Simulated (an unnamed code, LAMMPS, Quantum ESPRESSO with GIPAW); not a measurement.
# 29Si and 27Al NMR of a model of hydrous aluminosilicate glass, part 3 of 3

LAMMPS, the unnamed code and Quantum ESPRESSO with GIPAW; PBE.

So far. Step 1 (Melt and quench): After the quench: 2 Li replaced by H on a nearby oxygen, under-bonded ones first and one H each. Step 3 (Field gradients): The largest coupling is 15.3 MHz, on Al7 (Al[4]).

**5. Magnetic response**

Level of this step: DFT, PBE, plane-wave PAW (pslibrary 1.0.0 recipes), scalar-relativistic, GIPAW shieldings (Quantum ESPRESSO with GIPAW).

Linear response to a magnetic field of long wavelength gives the induced current, and from it the shielding tensor of every atom at once.

The input, nmr.in:

```
&inputgipaw
  job = 'nmr'
  prefix = 'x'
  tmp_dir = './tmp/'
  restart_mode = 'from_scratch'
  verbosity = 'low'
  q_gipaw = 0.01
  spline_ps = .true.
  conv_threshold = 1.0d-12
  use_nmr_macroscopic_shape = .false.
  pawproj(1) = .true.
  pawproj(2) = .true.
  pawproj(3) = .true.
  pawproj(4) = .true.
  pawproj(5) = .true.
/
```

Launch:

```
$ mpirun -np 4 gipaw.x -in nmr.in > nmr.out
```

Log:

```text
[banner, memory and clock lines left out]
[a note of our patched build left out]

     Parallelizing q-star over 1 images

     IMPORTANT: XC functional enforced from input :
     Exchange-correlation= PBE
                           (   1   4   3   4   0   0   0)
     Any further DFT definition will be discarded
     Please, verify this is what you really want

     Check: negative core charge=   -0.000003
[...]
projs nearly linearly dependent: l=0  n1,n2= 1, 2  s=  0.99968852
[...]
alpha_pv=     88.0636 eV

     spline_ps is .false., expect some extrapolation errors

     q-space interpolation up to    60.00 Rydberg

     GIPAW job: nmr
     NMR macroscopic correction: no
[...]
Computing the magnetic susceptibility     isolve=0    ethr=  0.1000E-11
     Starting from scratch
     k-point #    1 of     4      pool #  1
[...]
End of magnetic susceptibility calculation

     f-sum rule (1st term):
          -169.0636         -0.0158         -0.0018
            -0.0159       -169.0903         -0.0024
            -0.0019         -0.0016       -169.0415

     f-sum rule (2nd term):
            -3.6124          0.0152          0.0008
             0.0155         -3.5828         -0.0002
             0.0010         -0.0010         -3.6354

     f-sum rule (should be  -172.6972):
          -172.6760         -0.0006         -0.0010
            -0.0004       -172.6731         -0.0026
            -0.0009         -0.0026       -172.6769

[... susceptibilities left out ...]
     Contributions to the NMR chemical shifts: -------------------------------

     Macroscopic shape contribution in ppm:                    0.00
             0.0000          0.0000          0.0000
             0.0000          0.0000          0.0000
             0.0000          0.0000          0.0000

     Core contribution in ppm:

     Atom  1  Si  pos: (  0.817105  0.591013  1.011869)  core sigma:         837.79
     Atom  2  Si  pos: (  0.698451  0.885699  0.370339)  core sigma:         837.79
     Atom  3  Si  pos: (  0.057167  0.752680  0.524142)  core sigma:         837.79
     Atom  4  Si  pos: (  0.873663  0.069842  0.058675)  core sigma:         837.79
     Atom  5  Si  pos: (  0.278737  0.848993  0.850133)  core sigma:         837.79
     Atom  6  Al  pos: (  0.535854  0.259812  0.503117)  core sigma:         766.76
     Atom  7  Al  pos: (  0.140319  0.363973  0.643205)  core sigma:         766.76
     Atom  8  Al  pos: (  0.170928  0.699055  0.175824)  core sigma:         766.76
     Atom  9  Al  pos: (  0.522886  0.543177  0.201515)  core sigma:         766.76
     Atom 10  Al  pos: (  0.810405  0.290281  0.786070)  core sigma:         766.76
     Atom 11  Al  pos: (  0.476364  0.511785  0.827119)  core sigma:         766.76
     Atom 12  Li  pos: (  0.242272  0.260290  0.988863)  core sigma:           0.00
     Atom 13  Li  pos: (  0.161684  0.340278  0.276372)  core sigma:           0.00
     Atom 14  Li  pos: (  0.594489 -0.003052  0.810975)  core sigma:           0.00
     Atom 15  Li  pos: (  0.835945  0.501590  0.373829)  core sigma:           0.00
     Atom 16  H   pos: (  0.260923  0.113000  0.476703)  core sigma:           0.00
     Atom 17  H   pos: (  0.159641  0.054296  0.089506)  core sigma:           0.00
     Atom 18  O   pos: (  0.807116  0.056578  0.260189)  core sigma:         271.07
     Atom 19  O   pos: (  0.221957  0.835828  0.001448)  core sigma:         271.07
     Atom 20  O   pos: ( -0.036965  0.228878  0.666189)  core sigma:         271.07
     Atom 21  O   pos: (  0.567153  0.750567  0.279388)  core sigma:         271.07
     Atom 22  O   pos: (  0.450564  0.733478  0.787871)  core sigma:         271.07
[...]
Atom 39  O   pos: (  0.606276  0.370413  0.694986)  core sigma:         271.07

     Bare contribution in ppm:

     Atom  1  Si  pos: (  0.817105  0.591013  1.011869)  bare sigma:         -27.61
[...]
Li     14    anisotropy:      5.32    eta:    0.4218
[...]
Atom 15  Li  pos: (  0.835945  0.501590  0.373829)  Total sigma:          80.80
[...]
Li     15    anisotropy:     12.33    eta:    0.4693
[...]
Atom 16  H   pos: (  0.260923  0.113000  0.476703)  Total sigma:          16.13
[...]
H      16    anisotropy:     25.45    eta:    0.0664
[...]
Atom 17  H   pos: (  0.159641  0.054296  0.089506)  Total sigma:          11.37
[...]
H      17    anisotropy:     33.62    eta:    0.0723
[...]
Atom 18  O   pos: (  0.807116  0.056578  0.260189)  Total sigma:         188.99
[...]
O      18    anisotropy:     72.17    eta:    0.3216
[...]
Atom 19  O   pos: (  0.221957  0.835828  0.001448)  Total sigma:         187.29
[...]
O      19    anisotropy:    -51.22    eta:    0.8083
[...]
Atom 20  O   pos: ( -0.036965  0.228878  0.666189)  Total sigma:         212.90
[...]
O      20    anisotropy:    -28.19    eta:    0.8928
[...]
Atom 21  O   pos: (  0.567153  0.750567  0.279388)  Total sigma:         200.69
[...]
O      21    anisotropy:     60.37    eta:    0.3970
[...]
Atom 22  O   pos: (  0.450564  0.733478  0.787871)  Total sigma:         202.76
[...]
O      22    anisotropy:     46.04    eta:    0.3151
[...]
Atom 23  O   pos: (  0.116531  0.819437  0.712709)  Total sigma:         197.90
[...]
O      23    anisotropy:     77.80    eta:    0.1365
[...]
Atom 24  O   pos: (  0.082168  0.163746  0.098493)  Total sigma:         213.25
[...]
O      24    anisotropy:     51.85    eta:    0.0639
[...]
Atom 25  O   pos: (  0.300592  0.508573  0.166946)  Total sigma:         228.10
[...]
O      25    anisotropy:     43.92    eta:    0.3059
[...]
Atom 26  O   pos: (  0.752775  0.157183  0.966067)  Total sigma:         211.13
[...]
O      26    anisotropy:     63.54    eta:    0.1283
[...]
Atom 27  O   pos: (  0.168424  0.837340  0.363730)  Total sigma:         192.83
[...]
O      27    anisotropy:    -39.83    eta:    0.9334
[...]
Atom 28  O   pos: (  0.619368  0.050924  0.546093)  Total sigma:         210.38
[...]
O      28    anisotropy:     56.96    eta:    0.2302
[...]
Atom 29  O   pos: (  0.809492  0.799793  0.973412)  Total sigma:         187.56
[...]
O      29    anisotropy:     67.81    eta:    0.1813
[...]
Atom 30  O   pos: (  0.073889  0.537085  0.500887)  Total sigma:         198.94
[...]
O      30    anisotropy:     63.73    eta:    0.2520
[...]
Atom 31  O   pos: (  0.371477  0.083808  0.892434)  Total sigma:         184.92
[...]
O      31    anisotropy:     41.05    eta:    0.9061
[...]
Atom 32  O   pos: (  0.629627  0.553572 -0.012857)  Total sigma:         193.54
[...]
O      32    anisotropy:     39.64    eta:    0.3753
[...]
Atom 33  O   pos: (  0.616522  0.386137  0.334115)  Total sigma:         223.26
[...]
O      33    anisotropy:     36.33    eta:    0.9763
[...]
Atom 34  O   pos: (  0.293350  0.238614  0.486135)  Total sigma:         245.98
[...]
O      34    anisotropy:    -27.86    eta:    0.4949
[...]
Atom 35  O   pos: (  0.947090  0.590868  0.147109)  Total sigma:         192.39
[...]
O      35    anisotropy:     54.22    eta:    0.0226
[...]
Atom 36  O   pos: (  0.269456  0.426969  0.815296)  Total sigma:         202.76
[...]
Atom 37  O   pos: (  0.845443  0.766795  0.474882)  Total sigma:         201.94
[...]
O      37    anisotropy:     75.09    eta:    0.2089
[...]
Atom 38  O   pos: (  0.899208  0.490887  0.849280)  Total sigma:         180.50
[...]
O      38    anisotropy:     49.54    eta:    0.5365
[...]
Atom 39  O   pos: (  0.606276  0.370413  0.694986)  Total sigma:         209.40
[...]
O      39    anisotropy:    -36.83    eta:    0.2986
[...]
```

This build of gipaw.x prints that it isn't audited and that its numbers are no references by themselves.

The f-sum rule, a check on cutoff and mesh, is missed by at most 0.024 electrons on its diagonal, or 6.2e-4 an atom.

**6. NMR parameters atom by atom**

To read the numbers as a spectroscopist would, each atom is sorted by its first and second neighbours.

Shifts follow from reference lines fitted to measured solids with this functional and these files. 29Si: δ = (307.6 − σ) / 1.246, zero at TMS, fitted to 11 measured sites in Al2Si2O5(OH)4, Al2SiO5, BaSiO3, Li2Si2O5, LiAlSi2O6, Mg3Si4O10(OH)2, Na2Si2O5, SiO2 and SrLi2SiO4 and others, with a scatter of 1.4 ppm (standard error over the points kept); 27Al: δ = (560.1 − σ) / 0.902, zero at aqueous Al3+, fitted to 7 measured sites in Al2O3, Al2PO4(OH)3, Al2SiO5, AlOOH, AlPO4 and Na2Al2B2O7, with a scatter of 4.0 ppm (standard error over the points kept); 7Li: δ = (88.02 − σ), zero at aqueous Li+, fitted to 7 measured sites in Li2CO3, Li2O, Li2S, Li2Si2O5, Li3PO4, LiF and SrLi2SiO4, with a scatter of 0.56 ppm (standard error over the points kept); 17O: δ = (263.5 − σ) / 1.182, zero at liquid water, fitted to 7 measured sites in Al2O3, Li2SO4·H2O, MgO, Na2Si2O5 and SiO2, with a scatter of 5.0 ppm (standard error over the points kept). Those crystals were relaxed in atoms and cell by the unnamed code on the PAW set used for this model (soft_1). The σ that goes into the lines is σ_iso plus the shape term of a spherical sample, 7.8 ppm here. No line is used for 1H: its fit to 5 measured sites scatters by 1.0 ppm, over our bar. The silicon line rests on four-coordinate oxides alone. Of the shifts, all of 27Al (fitted from 12.6 to 70.3 ppm) lie beyond the fitted range, where the error can exceed the scatter.

The shieldings hold no macroscopic shape term. Neighbours count within bond cut-offs, each next neighbour once, also across a shared edge; Qn counts bridges to any network cation, and angles are those at anions between two network cations; modifiers count anions within a fixed reach (Li 2.6, Na and Ca 3.0, Sr 3.2, Ba 3.4, K 3.45 Å to O), and bonds to H stay out of an anion's mean; (×n) marks like atoms. Qn is a tetrahedron with n bridging anions; a number in brackets is a coordination number. C_Q is for 27Al, 7Li, 2H and 17O.

| atom | surroundings | further | mean bond (Å) | bridge angle (°) | σ_iso (ppm) | span (ppm) | δ_iso (ppm) | C_Q (MHz) | η_Q |
| --- | --- | --- | --- | --- | --- | --- | --- | --- | --- |
| Si1 | Q4 | next 4 Al, 1 Si (an anion bridges three) | 1.640 | 126 | 405.5 | 73.2 | -84.8 | - | - |
| Si2 | Q4 | next 2 Al, 2 Si | 1.638 | 142 | 421.5 | 57.1 | -97.6 | - | - |
| Si3 | Q4 | next 2 Al, 2 Si | 1.640 | 135 | 413.5 | 52.4 | -91.2 | - | - |
| Si4 | Q3 | next 1 Al, 2 Si | 1.641 | 142 | 412.9 | 68.4 | -90.8 | - | - |
| Si5 | Q3 | next 2 Al, 1 Si | 1.637 | 143 | 409.1 | 88.8 | -87.7 | - | - |
| Al6 | Al[4] | next 4 Al, 1 Si (an anion bridges three) | 1.785 | 127 | 482.2 | 59.8 | 77.7 | -9.44 | 0.50 |
| Al7 | Al[4] | next 3 Al, 1 Si | 1.792 | 125 | 482.7 | 121.3 | 77.1 | -15.26 | 0.97 |
| Al8 | Al[4] | next 1 Al, 3 Si | 1.783 | 125 | 487.6 | 45.5 | 71.7 | 6.46 | 0.76 |
| Al9 | Al[4] | next 3 Al, 2 Si (an anion bridges three) | 1.762 | 133 | 483.1 | 64.8 | 76.7 | 9.03 | 0.22 |
| Al10 | Al[4] | next 3 Al, 2 Si (an anion bridges three) | 1.766 | 123 | 479.7 | 63.9 | 80.5 | -7.61 | 0.94 |
| Al11 | Al[4] | next 4 Al, 2 Si (an anion bridges three) | 1.775 | 129 | 482.4 | 51.1 | 77.4 | 13.35 | 0.23 |
| Li12 | Li[4] | - | 2.033 | - | 79.82 | 11.8 | 0.42 | -0.320 | 0.58 |
| Li13 | Li[4] | - | 2.082 | - | 80.57 | 10.4 | -0.32 | -0.214 | 0.82 |
| Li14 | Li[4] | - | 2.018 | - | 80.72 | 6.1 | -0.48 | 0.135 | 0.39 |
| Li15 | Li[4] | - | 2.038 | - | 80.80 | 14.3 | -0.55 | 0.249 | 0.36 |
| H16 | H on an Al-O-Al bridge | next anion at 1.97 Å | 0.997 | - | 16.13 | 26.0 | - | 0.217 | 0.07 |
| H17 | H of Si-OH | next anion at 1.57 Å | 1.031 | - | 11.37 | 34.4 | - | 0.144 | 0.12 |
| O18 | bridging Si-O-Si | - | 1.644 | 144 | 189.0 | 79.9 | 56.5 | -6.33 | 0.12 |
| O19 | bridging Al-O-Si | - | 1.698 | 156 | 187.3 | 65.0 | 57.9 | -4.41 | 0.68 |
| O20 | bridging Al-O-Al | - | 1.719 | 112 | 212.9 | 36.6 | 36.2 | -2.15 | 0.52 |
| O21 | bridging Al-O-Si | - | 1.668 | 150 | 200.7 | 68.4 | 46.6 | -4.59 | 0.23 |
| O22 | bridging Al-O-Si | near 1 Li | 1.698 | 124 | 202.8 | 50.9 | 44.8 | -4.06 | 0.54 |
| O23 | bridging Si-O-Si | - | 1.623 | 147 | 197.9 | 81.3 | 48.9 | -6.07 | 0.17 |
| O24 | Si-OH | near 2 Li | 1.688 | - | 213.2 | 53.0 | 36.0 | 5.88 | 0.80 |
| O25 | bridging Al-O-Al | near 2 Li | 1.757 | 115 | 228.1 | 48.4 | 23.4 | 2.30 | 0.65 |
| O26 | bridging Al-O-Si | near 1 Li | 1.693 | 137 | 211.1 | 66.3 | 37.7 | -4.77 | 0.18 |
| O27 | bridging Al-O-Si | - | 1.710 | 112 | 192.8 | 52.2 | 53.2 | 3.48 | 0.85 |
| O28 | bridging Al-O-Si | near 1 Li | 1.695 | 127 | 210.4 | 61.3 | 38.4 | -3.91 | 0.83 |
| O29 | bridging Si-O-Si | - | 1.630 | 144 | 187.6 | 71.9 | 57.7 | -5.82 | 0.20 |
| O30 | bridging Al-O-Si | near 2 Li | 1.730 | 134 | 198.9 | 69.1 | 48.1 | -4.23 | 0.43 |
| O31 | non-bridging Si-O | near 2 Li | 1.590 | - | 184.9 | 53.4 | 59.9 | -2.59 | 0.24 |
| O32 | O on 3 (AlAlSi) | - | 1.801 | - | 193.5 | 44.6 | 52.6 | 5.07 | 0.60 |
| O33 | bridging Al-O-Al | near 1 Li | 1.732 | 133 | 223.3 | 48.1 | 27.5 | -2.73 | 0.74 |
| O34 | bridging Al-OH-Al | near 1 Li | 1.904 | 121 | 246.0 | 32.5 | 8.2 | -6.24 | 0.77 |
| O35 | bridging Al-O-Si | near 1 Li | 1.730 | 116 | 192.4 | 54.6 | 53.6 | 3.55 | 0.95 |
| O36 | bridging Al-O-Al | near 1 Li | 1.718 | 133 | 202.8 | 47.2 | 44.8 | -3.34 | 0.92 |
| O37 | bridging Si-O-Si | near 1 Li | 1.659 | 146 | 201.9 | 80.3 | 45.5 | -6.07 | 0.25 |
| O38 | bridging Al-O-Si | - | 1.672 | 119 | 180.5 | 58.4 | 63.7 | -3.43 | 0.54 |
| O39 | O on 3 (AlAlAl) | - | 1.797 | - | 209.4 | 40.5 | 39.2 | 3.65 | 0.20 |

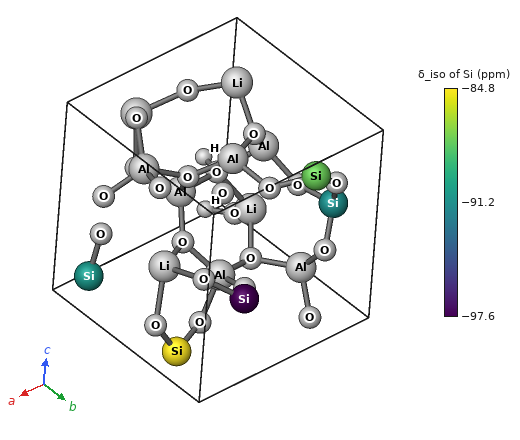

The Si atoms coloured by δ_iso. Bonds to atoms that aren't drawn are left out.

Gathered by surroundings (P_Q = |C_Q| (1 + η²/3)^½):

| nucleus | surroundings | atoms | scale | mean (ppm) | range (ppm) | mean P_Q (MHz) |
| --- | --- | --- | --- | --- | --- | --- |
| 29Si | Q3 | 2 | δ_iso | -89.2 | -90.8 to -87.7 | - |
| 29Si | Q4 | 3 | δ_iso | -91.2 | -97.6 to -84.8 | - |
| 27Al | Al[4] | 6 | δ_iso | 76.9 | 71.7 to 80.5 | 10.93 |
| 7Li | Li[4] | 4 | δ_iso | -0.23 | -0.55 to 0.42 | 0.242 |
| 1H | H of Si-OH | 1 | σ_iso | 11.37 | - | - |
| 1H | H on an Al-O-Al bridge | 1 | σ_iso | 16.13 | - | - |
| 17O | non-bridging Si-O | 1 | δ_iso | 59.9 | - | 2.61 |
| 17O | O on 3 (AlAlSi) | 1 | δ_iso | 52.6 | - | 5.37 |
| 17O | bridging Si-O-Si | 4 | δ_iso | 52.2 | 45.5 to 57.7 | 6.11 |
| 17O | bridging Al-O-Si | 9 | δ_iso | 49.3 | 37.7 to 63.7 | 4.29 |
| 17O | O on 3 (AlAlAl) | 1 | δ_iso | 39.2 | - | 3.67 |
| 17O | Si-OH | 1 | δ_iso | 36.0 | - | 6.47 |
| 17O | bridging Al-O-Al | 4 | δ_iso | 33.0 | 23.4 to 44.8 | 2.86 |
| 17O | bridging Al-OH-Al | 1 | δ_iso | 8.2 | - | 6.83 |

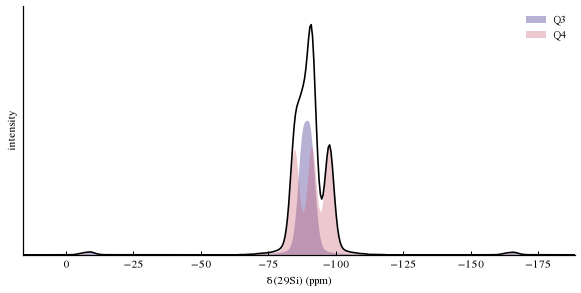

Simulated spectrum: 29Si MAS at 12.5 kHz, 18.8 T (159.2 MHz), lines broadened by 4 ppm; rigid lattice, with dipolar and J couplings left out. Well-separated maxima, weaker and overlapping ones left out (ppm: height): -90.9: 1.00, -97.7: 0.48. Spinning sidebands lie 79 ppm apart.

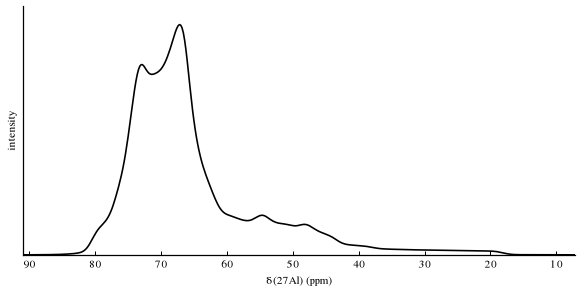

Simulated spectrum: 27Al fast MAS, 23.5 T (260.9 MHz), central transition to second order, lines broadened by 2 ppm; rigid lattice, with dipolar and J couplings and satellite transitions left out. Well-separated maxima, weaker and overlapping ones left out (ppm: height): 67.2: 1.00.

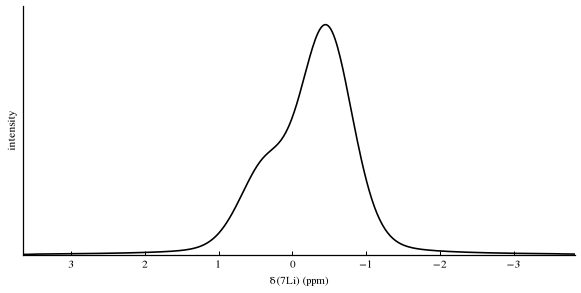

Simulated spectrum: 7Li fast MAS, 20 T (331.0 MHz), central transition to second order, lines broadened by 0.8 ppm; rigid lattice, with dipolar and J couplings and satellite transitions left out. Well-separated maxima, weaker and overlapping ones left out (ppm: height): -0.45: 1.00.

**7. Summary of results**

- non-bridging anions (with OH) per network cation: 0.18
- 29Si in Q3: 2 atoms, mean δ_iso -89.2 ppm
- 29Si in Q4: 3 atoms, mean δ_iso -91.2 ppm
- 27Al, Al with 4 neighbours: 6 atoms, mean δ_iso 76.9 ppm, mean P_Q 10.93 MHz
- 7Li, Li with 4 neighbours: 4 atoms, mean δ_iso -0.23 ppm, mean P_Q 0.24 MHz
- 1H, H of Si-OH: 1 atom, mean σ_iso 11.37 ppm
- 1H, H on an Al-O-Al bridge: 1 atom, mean σ_iso 16.13 ppm
- 17O, non-bridging Si-O: 1 atom, mean δ_iso 59.9 ppm, mean P_Q 2.61 MHz
- 17O, O on 3 (AlAlSi): 1 atom, mean δ_iso 52.6 ppm, mean P_Q 5.37 MHz
- 17O, bridging Si-O-Si: 4 atoms, mean δ_iso 52.2 ppm, mean P_Q 6.11 MHz
- 17O, bridging Al-O-Si: 9 atoms, mean δ_iso 49.3 ppm, mean P_Q 4.29 MHz
- 17O, O on 3 (AlAlAl): 1 atom, mean δ_iso 39.2 ppm, mean P_Q 3.67 MHz
- 17O, Si-OH: 1 atom, mean δ_iso 36.0 ppm, mean P_Q 6.47 MHz
- 17O, bridging Al-O-Al: 4 atoms, mean δ_iso 33.0 ppm, mean P_Q 2.86 MHz
- 17O, bridging Al-OH-Al: 1 atom, mean δ_iso 8.2 ppm, mean P_Q 6.83 MHz

The 39 atoms fall into 14 classes of surroundings; 29Si covers δ_iso -97.6 to -84.8 ppm over Q3 and Q4. The mean 29Si shift doesn't fall clearly at every step from Q3 to Q4 here (-2.0 ppm per bridge), as the usual order would have it; the next neighbours differ from site to site, which moves the shift too. Non-bridging oxygens have smaller couplings than bridging ones (mean P_Q 2.6 against 4.4 MHz), as their bonds to the modifiers are more ionic. Al-O-Si bridges have a mean P_Q of 4.3 MHz and Si-O-Si bridges 6.1 MHz, the drop that parts them in ¹⁷O MQMAS. The cell grew by 2.1 % in volume. A cell this small, quenched at 10 K/ps, samples local units but gives no reliable shares of them. Strain and the lack of motion tend to raise the couplings of tetrahedral and modifier sites above measured ones. The protons were placed by hand on the quenched network, so some sit on bridging oxygens, where a real glass might have hydrolysed the bridge. In tests on four oxide crystals this set-up gave field gradients 4 to 9 % above those of a second PAW code at oxygen, and 6 % below at Al in corundum. Shieldings of H without the shape term lie 7.8 ppm below those of a spherical sample. Hydrogen's values are less sure: it is a fixed classical nucleus here, and the bulk susceptibility matters on its narrow scale. The k mesh (2×2×2, shifted) is coarse and was not converged for this cell.

[Banner, clock, file and message-heading lines were taken out of the pw.x and gipaw.x logs.]

[Logs are printed without paths, hosts, clocks, repeated set-up lines and the standing remarks that a program may print on its own settings, such as how far it seeks lower states.]

[Hosts, paths, dates, database ids (printed as entryN), source tags and the programs' standing remarks are cut or masked in the printed files.]

[Where a shifted k mesh is named, it is that of the shielding runs; field gradients and relaxations by the unnamed code can have run on the unshifted mesh.]

[This study's Quantum ESPRESSO runs used a patched development version (8.0dev).]
